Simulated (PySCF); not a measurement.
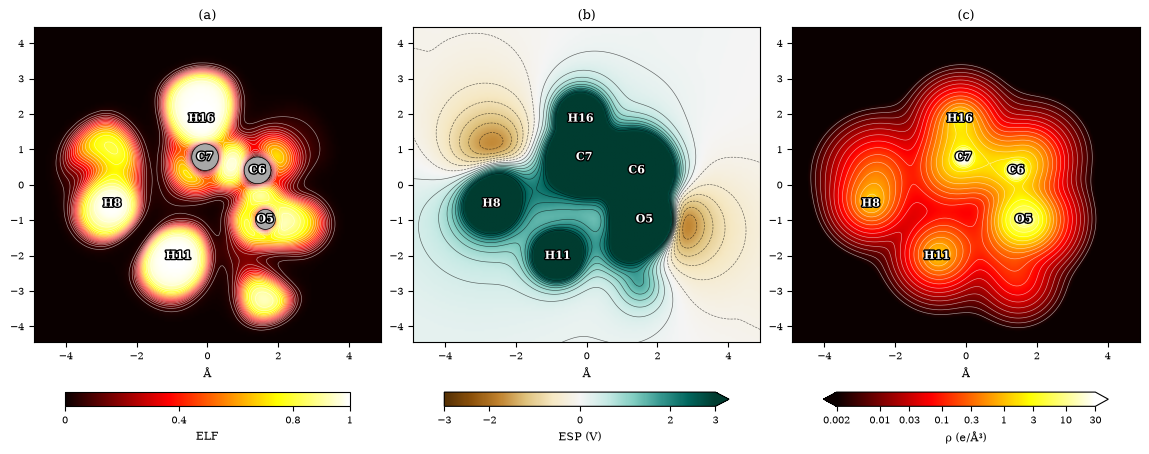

Figure 1: C4H10NOP (SMILES NP1CCOCC1). (a) electron localisation function; (b) molecular electrostatic potential; (c) electron density on the plane of atoms C6, C7 and H16. Grey discs cover the atomic cores in the ELF map.

Geometry: GFN2-xTB.

Computed with CAM-B3LYP/def2-SVPD, SCF density, gas phase in PySCF.

| atom | x (Å) | y (Å) | z (Å) |
| --- | --- | --- | --- |
| N | 2.3247 | -0.3972 | -0.9368 |
| P | 0.7028 | 0.0503 | -1.1683 |
| C | -0.2391 | -1.2985 | -0.2686 |
| C | -1.5947 | -0.7599 | 0.1861 |
| O | -1.4882 | 0.2602 | 1.1483 |
| C | -0.8867 | 1.4323 | 0.6523 |
| C | 0.5765 | 1.2355 | 0.2623 |
| H | 2.5106 | -0.9519 | -0.1072 |
| H | 2.7463 | -0.8306 | -1.7467 |
| H | -0.3928 | -2.1484 | -0.9381 |
| H | 0.3347 | -1.6332 | 0.6028 |
| H | -2.1765 | -1.5505 | 0.6695 |
| H | -2.1547 | -0.3945 | -0.6895 |
| H | -1.4523 | 1.8030 | -0.2180 |
| H | -0.9722 | 2.1623 | 1.4624 |
| H | 1.0117 | 2.1923 | -0.0315 |
| H | 1.1430 | 0.8410 | 1.1109 |

Question: What does the map show?

Answer: The section cuts through O, C and H sites.
C–O (1.41 Å): the density is about 2.1 e/Å³ at the midpoint, with its minimum of 1.8 e/Å³ about 0.5 Å from C; the ELF peaks at about 0.90 between the atoms (a shared but strongly polarised pair).
C–C (1.53 Å): ρ at the midpoint is about 1.7 e/Å³; the ELF peaks at about 0.95 between the atoms; a shared electron pair.
C–H (1.09 Å): ρ at the midpoint is about 1.9 e/Å³; the ELF climbs to about 1 towards the hydrogen, as it does in any bond to H (a covalent bond by its length).
The ELF also peaks beside O5, away from the bonds: lone-pair regions.
Outside the dense part of the molecule the potential is most negative (−1.8 V) near O5.

Timing: the TDDFT CAM-B3LYP/def2-SVPD run behind this (17 atoms in its input) took 63 s on one thread of Arm Neoverse V1, with a peak memory of 1.1 GiB. The host was shared with other jobs, which can slow a run.
